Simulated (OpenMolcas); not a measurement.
**PH2 (SMILES [PH2]): a chain of runs**

We compute a single-point energy (UHF/pcseg-0), then the energy (CASSCF(3,3)/pcseg-0), then the energy (CASPT2(3,3)/pcseg-0), then the energy (SC-NEVPT2(3,3)/pcseg-0), then a single-point energy (MRCI(3,3)/pcseg-0) of PH2. 

Program for the calculation: OpenMolcas 26.06.

## (1) Starting point

The species is PH2 (3 atoms), meant as a doublet with charge 0. As SMILES, `[PH2]`. The P1–H3 distance was set to 1.780 Å, away from the relaxed value.

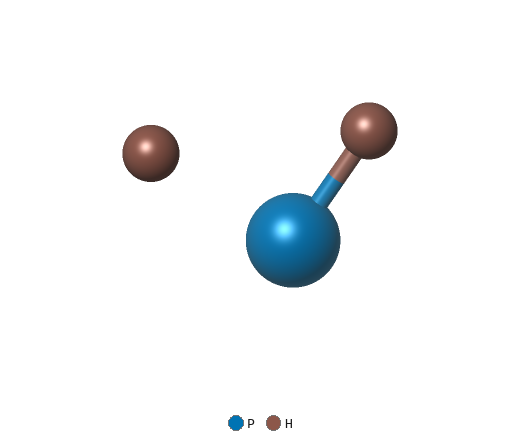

Viewed from a chosen angle; phosphorus blue, hydrogen brown.

## (2) The energy at UHF/pcseg-0 (run 1)

step1.input

```
&GATEWAY
BasLib = $CurrDir
BasisSet
P.pcseg-0....
P1 0.817251 -0.201184 0.431502 angstrom
End of Basis
BasisSet
H.pcseg-0....
H2 0.406161 1.159676 0.350042 angstrom
H3 -0.640370 -0.742120 -0.434970 angstrom
End of Basis
&SEWARD
&SCF
UHF
Spin = 2
Scramble = 0.25
PrOrbitals = 1 1
```

The basis set pcseg-0 is read from a file made from the Basis Set Exchange's data (not shown).

On the command line:

```sh
export MOLCAS_MEM=1860
pymolcas step1.input > step1.log
```

The log of the run:

```text
--- Start Module: gateway ---
[...]
--- Stop Module: gateway /rc=_RC_ALL_IS_WELL_ ---
--- Start Module: seward ---
[...]
      Basis functions           17
--- Stop Module: seward /rc=_RC_ALL_IS_WELL_ ---
--- Start Module: scf ---
[...]
       Convergence after  16 Iterations
[...]
::    Total SCF energy                               -341.3835908403
[...]
      Total spin, S                                     0.5277534450
[...]
      Total electronic charge=   17.000000
      Total            charge=   -0.000000
[...]
      Dipole Moment (debye):
      Origin of the operator (angstrom)=    0.7602   -0.1761    0.4025
                   X= -5.0830E-01               Y=  9.1788E-01               Z= -1.8303E-01           Total=  1.0651E+00
      Quadrupole Moment (debye*angstrom):
[...]
--- Stop Module: scf /rc=_RC_ALL_IS_WELL_ ---
[...]
```

Run time: 1.8 s. Hardware: 1 thread of Arm Neoverse V1, shared host; peak memory 0.37 GiB.

## (3) A single-point energy at CASSCF(3,3)/pcseg-0 (run 2)

step2.inp

```
&GATEWAY
 BASLIB=$CurrDir
 BASISSET
 P.pcseg-0....
 P1 0.817251 -0.201184 0.431502 angstrom
 End of Basis
 BASISSET
 H.pcseg-0....
 H2 0.406161 1.159676 0.350042 angstrom
 H3 -0.640370 -0.742120 -0.434970 angstrom
 End of Basis

&SEWARD

&RASSCF
 FILEORB=$CurrDir/step1.UnaOrb
 SPIN=2
 NACTEL=3 0 0
 INACTIVE=7
 RAS2=3
 ORBLISTING=Nothing
```

The basis set pcseg-0 is read from a file made from the Basis Set Exchange's data (not shown).

On the command line:

```sh
export MOLCAS_MEM=1860
pymolcas step2.inp > step2.log
```

The log of the run:

```text
--- Start Module: gateway ---
[...]
--- Stop Module: gateway /rc=_RC_ALL_IS_WELL_ ---
--- Start Module: seward ---
[...]
      Basis functions           17
--- Stop Module: seward /rc=_RC_ALL_IS_WELL_ ---
--- Start Module: rasscf ---
[...]
      Number of active orbitals                  3
[...]
      Spin quantum number                      0.5
[...]
      Active orbitals                            3
[...]
      Number of CSFs                             8
[...]
      Number of root(s) required                 1
[...]
      Convergence after 10 iterations
[...]
      printout of CI-coefficients larger than  0.05 for root  1
      energy=    -341.409253
      conf/sym  111     Coeff  Weight
             1  2u0  -0.97945 0.95933
             4  udu  -0.05663 0.00321
             8  0u2  -0.19078 0.03640
      Natural orbitals and occupation numbers for root  1
      sym 1:   1.922933   1.000000   0.077067
      ************************************************************************************************************************
      *                                                    Final results                                                     *
[...]
::    RASSCF root number  1 Total energy:   -341.40925312
[...]
      Total electronic charge=   17.000000
      Total            charge=   -0.000000
[...]
      Dipole Moment (debye):
      Origin of the operator (angstrom)=    0.7602   -0.1761    0.4025
                   X= -5.7414E-01               Y=  8.7364E-01               Z= -2.2432E-01           Total=  1.0692E+00
      Quadrupole Moment (debye*angstrom):
[...]
--- Stop Module: rasscf /rc=_RC_ALL_IS_WELL_ ---
[...]
```

Wall time 1.8 s (1 thread of Arm Neoverse V1, shared host); peak memory 0.37 GiB.

## (4) The energy at CASPT2(3,3)/pcseg-0 (run 3)

step3.inp

```
>>> EXPORT MOLCAS_PRINT=2

&GATEWAY
 BasLib = $CurrDir
 BasisSet
 P.pcseg-0....
 P1 0.817251 -0.201184 0.431502 angstrom
 End of Basis
 BasisSet
 H.pcseg-0....
 H2 0.406161 1.159676 0.350042 angstrom
 H3 -0.640370 -0.742120 -0.434970 angstrom
 End of Basis

&SEWARD

&RASSCF
 FileOrb = $CurrDir/step2.RasOrb
 Spin = 2
 Nactel = 3 0 0
 Inactive = 7
 Ras2 = 3
 OrbListing = Nothing

&CASPT2
 Imaginary = 0.1
 Frozen = 5
```

The basis set pcseg-0 is read from a file made from the Basis Set Exchange's data (not shown).

On the command line:

```sh
export MOLCAS_MEM=1860
pymolcas step3.inp > step3.log
```

The log of the run:

```text
--- Start Module: gateway ---
[...]
--- Stop Module: gateway /rc=_RC_ALL_IS_WELL_ ---
[...]
      Basis functions           17
[...]
--- Start Module: rasscf ---
[...]
      Number of active orbitals                  3
[...]
      Spin quantum number                      0.5
[...]
      Active orbitals                            3
[...]
      Number of CSFs                             8
[...]
      Number of root(s) required                 1
[...]
      Convergence after  4 iterations
[...]
      printout of CI-coefficients larger than  0.05 for root  1
      energy=    -341.409253
      conf/sym  111     Coeff  Weight
             1  2u0  -0.97945 0.95933
             4  udu  -0.05663 0.00321
             8  0u2  -0.19077 0.03639
      Natural orbitals and occupation numbers for root  1
      sym 1:   1.922935   1.000000   0.077065
      ************************************************************************************************************************
      *                                                    Final results                                                     *
[...]
::    RASSCF root number  1 Total energy:   -341.40925312
[...]
      Total electronic charge=   17.000000
      Total            charge=   -0.000000
[...]
      Dipole Moment (debye):
      Origin of the operator (angstrom)=    0.7602   -0.1761    0.4025
                   X= -5.7418E-01               Y=  8.7360E-01               Z= -2.2434E-01           Total=  1.0692E+00
      Quadrupole Moment (debye*angstrom):
[...]
--- Stop Module: rasscf /rc=_RC_ALL_IS_WELL_ ---
--- Start Module: caspt2 ---
[...]
      E2 (Variational):          -0.0362426806
      Total energy:            -341.4454958042
[...]
      Reference weight:           0.98282
[...]
::    CASPT2 Root  1     Total energy:   -341.44549580
[...]
--- Stop Module: caspt2 /rc=_RC_ALL_IS_WELL_ ---
[...]
```

It took 1.8 s on 1 thread of Arm Neoverse V1, shared host; peak memory 0.37 GiB.

## (5) A single-point energy at SC-NEVPT2(3,3)/pcseg-0 (run 4)

step4.inp

```
&GATEWAY
  BASLIB = $CurrDir
  BASISSET
  P.pcseg-0....
  P1 0.817251 -0.201184 0.431502 angstrom
  End of Basis
  BASISSET
  H.pcseg-0....
  H2 0.406161 1.159676 0.350042 angstrom
  H3 -0.640370 -0.742120 -0.434970 angstrom
  End of Basis

&SEWARD

&RASSCF
  FILEORB = $CurrDir/step2.RasOrb
  SPIN = 2
  NACTEL = 3 0 0
  INACTIVE = 7
  RAS2 = 3
  ORBLISTING = Nothing

&CASPT2
  SC-NEVPT2
  FROZEN = 5
```

The basis set pcseg-0 is read from a file made from the Basis Set Exchange's data (not shown).

On the command line:

```sh
export MOLCAS_MEM=1860
pymolcas step4.inp > step4.log
```

The log of the run:

```text
--- Start Module: gateway ---
[...]
--- Stop Module: gateway /rc=_RC_ALL_IS_WELL_ ---
[...]
      Basis functions           17
[...]
--- Start Module: rasscf ---
[...]
      Number of active orbitals                  3
[...]
      Spin quantum number                      0.5
[...]
      Active orbitals                            3
[...]
      Number of CSFs                             8
[...]
      Number of root(s) required                 1
[...]
      Convergence after  4 iterations
[...]
      printout of CI-coefficients larger than  0.05 for root  1
      energy=    -341.409253
      conf/sym  111     Coeff  Weight
             1  2u0  -0.97945 0.95933
             4  udu  -0.05663 0.00321
             8  0u2  -0.19077 0.03639
      Natural orbitals and occupation numbers for root  1
      sym 1:   1.922935   1.000000   0.077065
      ************************************************************************************************************************
      *                                                    Final results                                                     *
[...]
::    RASSCF root number  1 Total energy:   -341.40925312
[...]
      Total electronic charge=   17.000000
      Total            charge=   -0.000000
[...]
      Dipole Moment (debye):
      Origin of the operator (angstrom)=    0.7602   -0.1761    0.4025
                   X= -5.7418E-01               Y=  8.7360E-01               Z= -2.2434E-01           Total=  1.0692E+00
      Quadrupole Moment (debye*angstrom):
[...]
--- Stop Module: rasscf /rc=_RC_ALL_IS_WELL_ ---
--- Start Module: caspt2 ---
[...]
      E2 (Variational):          -0.0360626553
[...]
      E2 (Variational):          -0.0359765085
      Total energy:            -341.4452296320
[...]
      Reference weight:           0.98284
[...]
::    SC-NEVPT2 Root  1     Total energy:   -341.44522963
[...]
```

It took 1.7 s on 1 thread of Arm Neoverse V1, shared host; peak memory 0.37 GiB.

## (6) The energy at MRCI(3,3)/pcseg-0 (run 5)

step5.inp

```
* H2P MRCI

&GATEWAY
 BASLIB
 $CurrDir
 BASISSET
 P.pcseg-0....
 P1 0.817251 -0.201184 0.431502 angstrom
 End of Basis
 BASISSET
 H.pcseg-0....
 H2 0.406161 1.159676 0.350042 angstrom
 H3 -0.640370 -0.742120 -0.434970 angstrom
 End of Basis

&SEWARD

&RASSCF
 FILEORB
 $CurrDir/step2.RasOrb
 SPIN
 2
 NACTEL
 3 0 0
 INACTIVE
 7
 RAS2
 3
 ORBLISTING
 Nothing

&MOTRA
 LUMORB
 FROZEN
 5

&GUGA
 ELECTRONS
 7
 SPIN
 2
 INACTIVE
 2
 ACTIVE
 3
 CIALL
 1

&MRCI
 SDCI
```

The basis set pcseg-0 is read from a file made from the Basis Set Exchange's data (not shown).

On the command line:

```sh
export MOLCAS_MEM=1860
pymolcas step5.inp > step5.log
```

The log of the run:

```text
--- Start Module: gateway ---
[...]
--- Stop Module: gateway /rc=_RC_ALL_IS_WELL_ ---
[...]
      Basis functions           17
[...]
      Number of active orbitals                  3
[...]
      Spin quantum number                      0.5
[...]
      Active orbitals                            3
[...]
      Number of CSFs                             8
[...]
      Number of root(s) required                 1
[...]
      Convergence after  4 iterations
[...]
      printout of CI-coefficients larger than  0.05 for root  1
      energy=    -341.409253
      conf/sym  111     Coeff  Weight
             1  2u0  -0.97945 0.95933
             4  udu  -0.05663 0.00321
             8  0u2  -0.19077 0.03639
      Natural orbitals and occupation numbers for root  1
      sym 1:   1.922935   1.000000   0.077065
      ************************************************************************************************************************
      *                                                    Final results                                                     *
[...]
::    RASSCF root number  1 Total energy:   -341.40925312
[...]
      Dipole Moment (debye):
      Origin of the operator (angstrom)=    0.7602   -0.1761    0.4025
                   X= -5.7418E-01               Y=  8.7360E-01               Z= -2.2434E-01           Total=  1.0692E+00
      Quadrupole Moment (debye*angstrom):
[...]
--- Start Module: guga ---
[...]
       (But an ACPF correction will be computed)
       USE THE DEFAULT ACPF G-VALUE GFAC=  0.28571428571428570
[...]
                      CI ENERGY:  -341.45649754
[...]
                ACPF CORRECTION:    -0.00109001
[...]
      Total electronic charge=   17.000000
      Total            charge=   -0.000000
[...]
     ACPF CORRECTION:     -0.00109001
[...]
  CI State   1     Total energy:   -341.45649754     QDav:     -0.00154022     QACPF:     -0.00109001
[...]
```

Wall time 1.9 s (1 thread of Arm Neoverse V1, shared host); peak memory 0.37 GiB.

## (7) Outcome

| quantity | value |
| --- | --- |
| run 1, UHF/pcseg-0: total energy | -341.38359 Eh |
| run 1, UHF/pcseg-0: dipole moment | 1.07 D |
| run 1, UHF/pcseg-0: HOMO energy (highest over α and β) | -10.64 eV |
| run 1, UHF/pcseg-0: LUMO energy (lowest over α and β) | 1.00 eV |
| run 1, UHF/pcseg-0: ⟨S²⟩ | 0.806 |
| run 2, CASSCF(3,3)/pcseg-0: total energy | -341.40925 Eh |
| run 2, CASSCF(3,3)/pcseg-0: dipole moment (CASSCF density) | 1.07 D |
| run 3, CASPT2(3,3)/pcseg-0: total energy | -341.44550 Eh |
| run 3, CASPT2(3,3)/pcseg-0: dipole moment (CASSCF density) | 1.07 D |
| run 4, SC-NEVPT2(3,3)/pcseg-0: total energy | -341.44523 Eh |
| run 4, SC-NEVPT2(3,3)/pcseg-0: dipole moment (CASSCF density) | 1.07 D |
| run 5, MRCI(3,3)/pcseg-0: total energy | -341.45650 Eh |
| run 5, MRCI(3,3)/pcseg-0: dipole moment (CASSCF density) | 1.07 D |
